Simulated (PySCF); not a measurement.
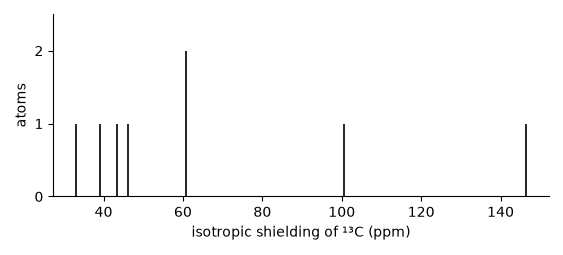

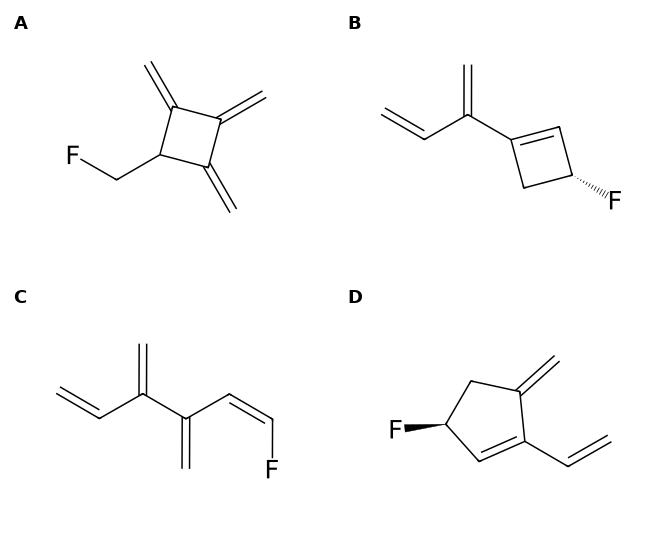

The sticks are computed shieldings of one of the molecules, for one fixed geometry (GFN2-xTB) with near-equal lines merged to their mean. Low shielding means a high chemical shift. Method: GIAO PBE0/pcSseg-1 NMR shielding, non-relativistic, gas phase (PySCF 2.14.0).

### Which molecule gives this pattern?

B, `C=CC(=C)C1=C[C@H](F)C1`. Its 8 C atoms give lines at 33.0, 39.2, 43.3, 46.2, 60.9 (2 atoms), 100.6, 146.4 ppm.

Cost: 4 timed runs behind this (PBE0/pcSseg-1 NMR shielding; inputs of 18 atoms) took 87 s to 2.1 min of wall time each, on one thread of Intel Xeon at 2.5 GHz. The hosts were shared, so the times are rough.
